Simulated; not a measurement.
# WSe2: single-point calculation

The run: single-point calculation of WSe2 (slab, 6 atoms in the cell). Method and program: DFT, PBE, dispersion d3bj, paw_fr, spin-orbit coupling.

The run did not end well.

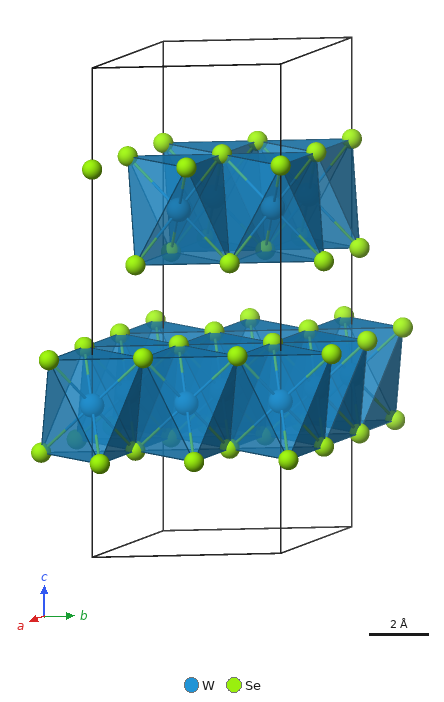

Figure 1. The input geometry (polyhedral view of the 2 × 2 repeat of the cell, with the vacuum cut short, seen slightly off an axis; polyhedra are completed across the faces of the cell). An atom can appear more than once, as a periodic image.

### Input file
```yaml
crystal:
  lattice:
    - [3.2429383234, 0.0, 0.0]
    - [-1.6214691617, 2.808466971, 0.0]
    - [0.0, 0.0, 46.5200138893]
  atoms:
    - { symbol: W, position: [0.0, 0.0, 0.4313223527] }
    - { symbol: Se, position: [0.3333333333, 0.6666666667, 0.4686018748] }
    - { symbol: Se, position: [0.6666666667, 0.3333333333, 0.3940030948] }
    - { symbol: W, position: [0.3333333333, 0.6666666667, 0.5686624091] }
    - { symbol: Se, position: [0.0, 0.0, 0.606011509] }
    - { symbol: Se, position: [0.6666666667, 0.3333333333, 0.5313987596] }
  periodic: [true, true, false]
basis:
  ecutwfc: 420
  ecutrho_ratio: 4
kpoints:
  mp_grid: { grid: [12, 12, 1] }
hamiltonian:
  xc: pbe
  dispersion: d3bj
  pseudopotentials: { kind: paw_fr }
scf:
  occupations: { method: gaussian, width: 0.1 }
output:
  forces: true
  eigenvalues: true
  stress: true
magnetization:
  noncollinear: true
  spin_orbit: true
```

Machine: 2 threads of Intel Xeon (Granite Rapids), 192 GiB of memory available, shared host.

Run as:
```bash
dft run input.yaml --threads 2 --pin off --max-ram 5120MiB --backend cpu --events-out ev --progress --plain --runs-dir out
```

### The program's output
```
Engine: dft, x86_64-unknown-linux-gnu
Pseudopotentials: kind: paw_fr
Pseudopotential: W, paw_fr, valence charge 14, recommended cutoff 420 eV (normal), W.paw#standard-fr
Pseudopotential: Se, paw_fr, valence charge 16, recommended cutoff 420 eV (normal), Se.paw#standard-fr
Functional definition: PBE
  parameter kappa = 0.804
  parameter beta = 0.06672455060314922
  exchange = pbe_x(kappa = kappa, mu = beta*pi^2/3)
  correlation = pbe_c(beta = beta)
non-collinear run that drives no moment, with spin-orbit: no starting moment large enough to seed its density (crystal.atoms[].spin), no starting occupations that ask for one, no magnetisation constraint and no magnetic field, so the semilocal B_xc is pinned to zero
Crystal: 6 atoms, lattice volume = 423.690 Å³
Basis set: ecut = 420 eV, 8423 PW (Γ), exchange–correlation on 48×48×640 points (8 copies of the dense FFT grid, shifted against one another)
Bands: 112, of which v1, the nominal top of the filled ones, is band 92 counted from 1 (91 counted from 0)
Symmetry: 6 space group operations + 6 with time reversal
Magnetic group: BNS 156.50 (UNI 1280), of the structure as read, at distance tolerance 7.5e-5 Å
k-points: 19 of 144 (time reversal used)
Projection manifold: j_resolved (fully-relativistic pseudo-atomic orbitals)
Non-local potential: W, projectors of the file, l = 0: 3, l = 1: 4, l = 2: 4, l = 3: 2
Non-local potential: Se, projectors of the file, l = 0: 2, l = 1: 4, l = 2: 6, l = 3: 2
PAW form: soft (Blöchl's): semilocal exchange-correlation on the pseudo side does not see the compensation charge
PAW one-centre angular grid: W, 590 points (default); XC on 64 Gauss nodes
PAW one-centre angular grid: Se, 590 points (default); XC on 96 Gauss nodes
Initial density: superposition of atomic densities (neutral atoms: chi_scale 0, normalization atom)
Initial wavefunctions: pseudopotential atomic-orbital guess
Functional: x = pbe(κ = 0.804, μ = 0.2195149727645171), c = pbe(β = 0.06672455060314922)
iter 1 solved again at ethr=2.00e-3 eV; its pass at ethr=3.10e-3 eV (dr2=1.84e0 eV) is discarded
SCF iter   1: F=—  HF=-42700.537886 eV  |F-HF|=—  |Δ(HF+E_count)|=         —  Δρ=1.61e-2  dr2=1.89e0  dr2_m=0.00e0 (ungated)  ethr=2.00e-3  |M|=0.00e0 ∫|m|=0.00e0 μB  |m|>n=0.0e0 m-floor=0.0e0 τ_xc=0.0e0  β_m=1.00  ⟨swp⟩=3.1  Hψ=16225  notcnv=0
preconditioner: auto → LDOS  [metal: Δε(μ)=0.055 eV  Ē_g=8.984 eV  σ=0.100 eV  W_gap=0.30  n_scr=30 (ndim 8)  ℏωp=10.8 eV  f_vac=0.708  D(μ)=1.72/eV (n_scr^D=12)  β→1.0]
spin=Noncollinear: LDOS preconditioning applied to the charge; magnetization (m_x, m_y, m_z) channels mix plain (no charge-response kernel on spin).
SCF iter   2: F=—  HF=-42700.433747 eV  |F-HF|=—  |Δ(HF+E_count)|=   1.04e-1  Δρ=9.79e-3  dr2=1.66e0  dr2_m=0.00e0 (ungated)  ethr=2.00e-3  |M|=0.00e0 ∫|m|=0.00e0 μB  |m|>n=0.0e0 m-floor=0.0e0 τ_xc=0.0e0  β_m=0.81  ⟨swp⟩=6.1  Hψ=5932  notcnv=0  defer=80
SCF iter   3: F=—  HF=-42700.075728 eV  |F-HF|=—  |Δ(HF+E_count)|=   3.58e-1  Δρ=2.38e-3  dr2=1.03e-1  dr2_m=0.00e0 (ungated)  ethr=1.81e-3  |M|=0.00e0 ∫|m|=0.00e0 μB  |m|>n=0.0e0 m-floor=0.0e0 τ_xc=0.0e0  β_m=0.76  ⟨swp⟩=3.0  Hψ=3631  notcnv=0  defer=220
SCF iter   4: F=—  HF=-42700.063652 eV  |F-HF|=—  |Δ(HF+E_count)|=   1.21e-2  Δρ=9.05e-4  dr2=5.90e-3  dr2_m=0.00e0 (ungated)  ethr=1.12e-4  |M|=0.00e0 ∫|m|=0.00e0 μB  |m|>n=0.0e0 m-floor=0.0e0 τ_xc=0.0e0  β_m=0.66  ⟨swp⟩=3.5  Hψ=3446  notcnv=0  defer=220
SCF iter   5: F=—  HF=-42700.061999 eV  |F-HF|=—  |Δ(HF+E_count)|=   1.65e-3  Δρ=1.76e-4  dr2=1.33e-4  dr2_m=0.00e0 (ungated)  ethr=6.41e-6  |M|=0.00e0 ∫|m|=0.00e0 μB  |m|>n=0.0e0 m-floor=0.0e0 τ_xc=0.0e0  β_m=0.73  ⟨swp⟩=4.0  Hψ=3671  notcnv=0  defer=220
SCF iter   6: F=—  HF=-42700.062037 eV  |F-HF|=—  |Δ(HF+E_count)|=   3.80e-5  Δρ=5.52e-5  dr2=2.86e-5  dr2_m=0.00e0 (ungated)  ethr=1.45e-7  |M|=0.00e0 ∫|m|=0.00e0 μB  |m|>n=0.0e0 m-floor=0.0e0 τ_xc=0.0e0  β_m=0.71  ⟨swp⟩=4.2  Hψ=5034  notcnv=0  defer=220
SCF iter   7: F=—  HF=-42700.061962 eV  |F-HF|=—  |Δ(HF+E_count)|=   7.57e-5  Δρ=1.51e-5  dr2=2.31e-6  dr2_m=0.00e0 (ungated)  ethr=3.10e-8  |M|=0.00e0 ∫|m|=0.00e0 μB  |m|>n=0.0e0 m-floor=0.0e0 τ_xc=0.0e0  β_m=0.69  ⟨swp⟩=3.5  Hψ=4275  notcnv=0  defer=220
SCF iter   8: F=—  HF=-42700.061962 eV  |F-HF|=—  |Δ(HF+E_count)|=   1.63e-7  Δρ=3.67e-6  dr2=1.33e-7  dr2_m=0.00e0 (ungated)  ethr=2.52e-9  |M|=0.00e0 ∫|m|=0.00e0 μB  |m|>n=0.0e0 m-floor=0.0e0 τ_xc=0.0e0  β_m=0.73  ⟨swp⟩=3.2  Hψ=3325  notcnv=0  defer=220
SCF iter   9: F=-42700.061962 eV  HF=-42700.061962 eV  |F-HF|=5.38e-9  |Δ(HF+E_count)|=   7.36e-8  Δρ=1.22e-6  dr2=1.55e-8  dr2_m=0.00e0 (ungated)  ethr=1.09e-10  |M|=0.00e0 ∫|m|=0.00e0 μB  |m|>n=0.0e0 m-floor=0.0e0 τ_xc=0.0e0  ⟨swp⟩=22.5  Hψ=15099  notcnv=0
SCF 1 converged in 9 iterations: F = -42700.061962 eV  dr2 = 1.55e-8
  greatest PAW one-centre occupation: 0.999 electrons in one spin orbital (limit 2), on the W atom at site 3 (counted from 0), in its partial waves of l = 0
```

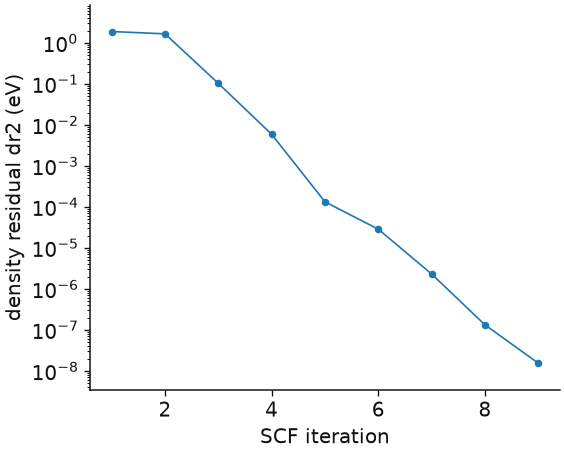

Figure 2. Convergence of the self-consistent field: density residual dr2 against the SCF iteration. The residual falls at every step. The field converged; the run failed or was cut off later.

```
SCF converged after 9 iterations
Magnetization: |M| = 0.0000 μB,  M = (+0.0000, +0.0000, +0.0000) μB
Absolute magnetization: 0.0000 μB (∫|m|)
  site 0: m = (+0.0000, +0.0000, +0.0000) μB, |m| = 0.0000 μB  (R = 1.05 Å)
  site 1: m = (+0.0000, +0.0000, +0.0000) μB, |m| = 0.0000 μB  (R = 1.05 Å)
  site 2: m = (+0.0000, +0.0000, +0.0000) μB, |m| = 0.0000 μB  (R = 1.05 Å)
  site 3: m = (+0.0000, +0.0000, +0.0000) μB, |m| = 0.0000 μB  (R = 1.05 Å)
  site 4: m = (+0.0000, +0.0000, +0.0000) μB, |m| = 0.0000 μB  (R = 1.05 Å)
  site 5: m = (+0.0000, +0.0000, +0.0000) μB, |m| = 0.0000 μB  (R = 1.05 Å)
Free energy (F): -42700.061962 eV
Harris-Foulkes:  -42700.061962 eV  (|F-HF|=5.38e-9)
Internal energy: -42700.053842 eV  (E = F + TS)
E sigma→0 (E₀):  -42700.057902 eV
Entropy (-TS):   -0.008120 eV (-1.353 meV/atom)
Fermi energy:    -4.341120 eV
--- Per-component energies (eV) ---
  E_band       = -3321.804664
  E_kinetic    = 1378.867168
  E_local      = -645791.777885  (includes V_loc(G=0)·N_el)
  E_nonlocal   = -2386.975856
  E_hartree    = 321863.117962
  E_xc         = -951.797005
  E_vxc        = -872.505774  (∫ρ·V_xc dr)
  E_paw        = -24814.979176  (= ΣΔE_a)
  E_vpaw       = 624.343701  (= ΣTr[D̂ρ^β])
  E_aug_tail   = -0.002560  (compensation charges beyond the density's cutoff)
  E_ewald      = 308005.969445
  E_disp       = -2.475935  (pairwise vdW)
  E_smearing   = -0.008120  (= −TS)
  E_closure    = -0.000000  (closes the sum)
  Σ components = -42700.061962   (vs F -42700.061962, Δ=0.00e0)
--- Forces (eV/Å), atoms counted from 1 ---
  atom   1  W      0.00000000     0.00000000     0.00282653
  atom   2  Se     0.00000000    -0.00000000    -0.00434037
  atom   3  Se     0.00000000     0.00000000    -0.00125673
  atom   4  W     -0.00000000    -0.00000000     0.00120319
  atom   5  Se    -0.00000000     0.00000000     0.00134369
  atom   6  Se    -0.00000000    -0.00000000     0.00024380
  max |Σ_I F_I| component: 2.01e-5 eV/Å
--- 2D stress c σ (N/m, compression-positive) ---
        0.717434       0.000000       0.000000
        0.000000       0.717434       0.000000
        0.000000       0.000000       0.000000
  P = ½ c Tr σ = 0.7174 N/m
--- Band table (eV; the first three rows and the last of 19) ---
  k-point 0: bands = ["-78.8833", "-78.8833", "-78.8595", "-78.8595", "-53.2399", "-53.2399", "-53.2205", "-53.2205", "-53.2141", "-53.2141", "-53.2079", "-53.2079", "-53.1994", "-53.1994", "-53.1790", "-53.1790", "-53.1752", "-53.1752", "-53.1458", "-53.1458", "-52.3515", "-52.3515", "-52.3350", "-52.3350", "-52.3251", "-52.3251", "-52.3248", "-52.3248", "-52.3212", "-52.3212", "-52.3123", "-52.3123", "-52.3041", "-52.3041", "-52.2967", "-52.2967", "-52.2887", "-52.2887", "-52.2829", "-52.2829", "-52.2637", "-52.2637", "-52.2496", "-52.2496", "-50.2994", "-50.2994", "-50.2750", "-50.2750", "-40.5543", "-40.5543", "-40.5353", "-40.5353", "-40.4650", "-40.4650", "-40.4342", "-40.4342", "-20.0671", "-20.0671", "-19.8416", "-19.8416", "-19.0086", "-19.0086", "-18.7138", "-18.7138", "-11.8596", "-11.8596", "-11.1417", "-11.1417", "-8.4235", "-8.4235", "-7.6416", "-7.6416", "-7.6048", "-7.6048", "-7.5239", "-7.5239", "-7.4866", "-7.4866", "-7.1085", "-7.1085", "-5.9918", "-5.9918", "-5.2632", "-5.2632", "-4.8642", "-4.8642", "-4.8547", "-4.8547", "-4.8362", "-4.8362", "-4.7325", "-4.7325", "-4.1794", "-4.1794", "-4.0525", "-4.0525", "-3.7859", "-3.7859", "-3.6705", "-3.6705", "-1.0078 (-1.0078°)", "-1.0078 (-1.0078°)", "-0.8535 (-0.8535°)", "-0.8535 (-0.8535°)", "-0.7861", "-0.7861", "-0.6279", "-0.6279", "-0.6276", "-0.6276", "-0.5703", "-0.5703"]
  k-point 1: bands = ["-78.8825", "-78.8825", "-78.8586", "-78.8586", "-53.2398", "-53.2398", "-53.2204", "-53.2204", "-53.2140", "-53.2140", "-53.2078", "-53.2078", "-53.1994", "-53.1993", "-53.1790", "-53.1790", "-53.1751", "-53.1751", "-53.1458", "-53.1458", "-52.3515", "-52.3511", "-52.3351", "-52.3351", "-52.3252", "-52.3249", "-52.3247", "-52.3244", "-52.3212", "-52.3209", "-52.3124", "-52.3124", "-52.3043", "-52.3039", "-52.2968", "-52.2968", "-52.2887", "-52.2884", "-52.2830", "-52.2826", "-52.2638", "-52.2638", "-52.2498", "-52.2494", "-50.3025", "-50.3025", "-50.2782", "-50.2782", "-40.5562", "-40.5561", "-40.5372", "-40.5370", "-40.4793", "-40.4793", "-40.4485", "-40.4485", "-19.9549", "-19.9546", "-19.7293", "-19.7283", "-18.9477", "-18.9474", "-18.6616", "-18.6614", "-11.7119", "-11.7117", "-10.9950", "-10.9946", "-8.7289", "-8.7287", "-8.0683", "-8.0665", "-7.5365", "-7.5298", "-7.5064", "-7.4960", "-7.3726", "-7.3675", "-6.8289", "-6.8253", "-6.0522", "-6.0407", "-5.7457", "-5.7211", "-5.3952", "-5.3832", "-5.2628", "-5.2515", "-5.2035", "-5.1966", "-4.9900", "-4.9861", "-4.0233", "-4.0070", "-3.8944", "-3.8885", "-3.6174", "-3.5991", "-3.5268", "-3.5151", "-1.4031 (-1.4031°)", "-1.4016 (-1.4016°)", "-1.2706 (-1.2706°)", "-1.2694 (-1.2694°)", "-0.9628 (-0.9628°)", "-0.9611 (-0.9611°)", "-0.7789 (-0.7789°)", "-0.7774 (-0.7774°)", "-0.4183", "-0.4177", "-0.3698", "-0.3695"]
  k-point 2: bands = ["-78.8801", "-78.8801", "-78.8563", "-78.8563", "-53.2395", "-53.2395", "-53.2204", "-53.2203", "-53.2137", "-53.2137", "-53.2075", "-53.2075", "-53.1993", "-53.1992", "-53.1789", "-53.1789", "-53.1748", "-53.1748", "-53.1457", "-53.1457", "-52.3511", "-52.3505", "-52.3355", "-52.3354", "-52.3252", "-52.3246", "-52.3244", "-52.3237", "-52.3208", "-52.3202", "-52.3128", "-52.3127", "-52.3043", "-52.3036", "-52.2971", "-52.2971", "-52.2883", "-52.2877", "-52.2830", "-52.2823", "-52.2641", "-52.2641", "-52.2498", "-52.2490", "-50.3111", "-50.3111", "-50.2868", "-50.2867", "-40.5680", "-40.5677", "-40.5476", "-40.5473", "-40.5114", "-40.5114", "-40.4820", "-40.4819", "-19.6314", "-19.6307", "-19.4061", "-19.4039", "-18.7719", "-18.7711", "-18.5122", "-18.5117", "-11.2960", "-11.2956", "-10.5894", "-10.5883", "-9.2519", "-9.2517", "-8.7323", "-8.7316", "-7.5000", "-7.4833", "-7.4410", "-7.4303", "-7.3585", "-7.3566", "-7.2913", "-7.2389", "-6.8798", "-6.8419", "-6.5335", "-6.5163", "-5.8026", "-5.7983", "-5.7094", "-5.6972", "-5.6577", "-5.6470", "-5.3347", "-5.3201", "-4.1093", "-4.0873", "-3.7718", "-3.7593", "-3.3513", "-3.3348", "-3.2204", "-3.2087", "-1.9813", "-1.9678", "-1.7208", "-1.7098", "-1.0725 (-1.0725°)", "-1.0717 (-1.0717°)", "-0.8407 (-0.8407°)", "-0.8397 (-0.8397°)", "0.0348", "0.0371", "0.0813", "0.0834"]
  k-point 18: bands = ["-78.8689", "-78.8689", "-78.8451", "-78.8451", "-53.2382", "-53.2378", "-53.2201", "-53.2200", "-53.2124", "-53.2120", "-53.2062", "-53.2058", "-53.1990", "-53.1989", "-53.1786", "-53.1786", "-53.1735", "-53.1731", "-53.1454", "-53.1454", "-52.3488", "-52.3477", "-52.3388", "-52.3354", "-52.3248", "-52.3238", "-52.3221", "-52.3209", "-52.3183", "-52.3175", "-52.3160", "-52.3127", "-52.3038", "-52.3029", "-52.3001", "-52.2972", "-52.2858", "-52.2849", "-52.2824", "-52.2816", "-52.2671", "-52.2641", "-52.2492", "-52.2483", "-50.3524", "-50.3524", "-50.3280", "-50.3279", "-40.7057", "-40.7055", "-40.6747", "-40.6744", "-40.5781", "-40.5780", "-40.5593", "-40.5592", "-17.5814", "-17.5607", "-17.5193", "-17.5107", "-17.4898", "-17.4832", "-17.4481", "-17.4125", "-10.4777", "-10.4649", "-10.4473", "-10.4349", "-10.2157", "-10.1999", "-10.1061", "-10.0646", "-10.0597", "-10.0583", "-10.0503", "-10.0194", "-8.9111", "-8.8384", "-8.5855", "-8.5663", "-8.4244", "-8.3918", "-8.3580", "-8.3508", "-8.3275", "-8.2933", "-8.0863", "-8.0851", "-4.2490", "-4.1610", "-4.0985", "-4.0886", "-3.9041", "-3.8842", "-3.7659", "-3.6806", "-3.1470", "-3.1397", "-3.1189", "-3.1135", "-1.2725", "-1.2178", "-1.1091", "-1.0910", "-1.0851", "-1.0367", "-0.5616", "-0.5070", "0.5458", "0.5738", "0.7152", "0.7199"]
  ° read free of the cell's end (the report's vacuum.weakly_bound_levels)
```

### Outcome

```tsv
quantity	value
outcome	stopped at the time limit
electrons treated	92
free energy	−42700.0620 eV
Fermi energy	−4.341 eV
net moment of the cell	0.00 μB
integrated absolute moment	0.00 μB
largest force (length of the vector)	0.004 eV/Å
wall time	95 s (CPU time 3.1 min)
peak memory	2.7 GiB
```

### Diagnosis

Settings chosen away from the usual ones: hamiltonian.pseudopotentials set to {"kind": "paw_fr"}; magnetization set to {"noncollinear": true, "spin_orbit": true}; basis.ecutrho_ratio set to 4. The run was cut off by its time limit, so the output is incomplete.
